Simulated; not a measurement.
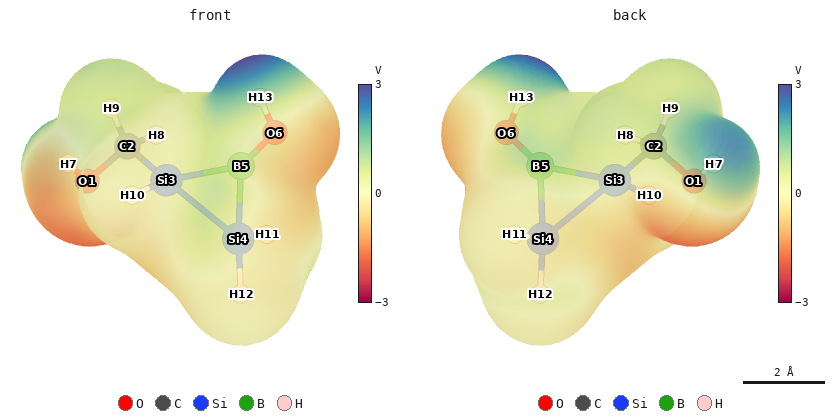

Figure. CH7BO2Si2 (SMILES OC[SiH]1[SiH2]B1O). The molecular electrostatic potential painted on the density surface at 0.002 e/bohr³, seen from the front and from behind; red is negative and blue positive.

The calculation used an electronic-structure code, RKS PBE0-D4/def2-SVP.

```xyz
13

O     0.4349   -1.8083    2.2302
C     0.0210   -0.6515    1.5488
Si    0.6169    0.8790    2.5094
Si    2.6782    1.9462    2.4142
B     0.9078    2.7940    1.9085
O     0.3933    3.9280    1.4230
H     0.1397   -2.5771    1.7313
H     0.4317   -0.5821    0.5207
H    -1.0829   -0.5810    1.4535
H     0.0720    0.9360    3.9046
H     3.4245    1.6492    1.1486
H     3.5941    2.1919    3.5686
H    -0.5371    3.8464    1.1775
```

Q: Which sites attract a positive test charge, and which a negative one?

A: A positive charge is drawn to the negative regions and a negative charge to the positive ones. The most negative region (about −1.7 V) lies over O1, the most positive (about +2.9 V) over H13. O1 is a likely acceptor of a hydrogen bond.

Cost: the PBE0-D4/def2-SVP relaxation behind this (13 atoms in its input) took 93 s of wall time on 2 threads of AMD EPYC 7R43 (Zen 3), with a peak memory of 0.32 GiB. The host was shared, so the time is rough. The program was a development build.
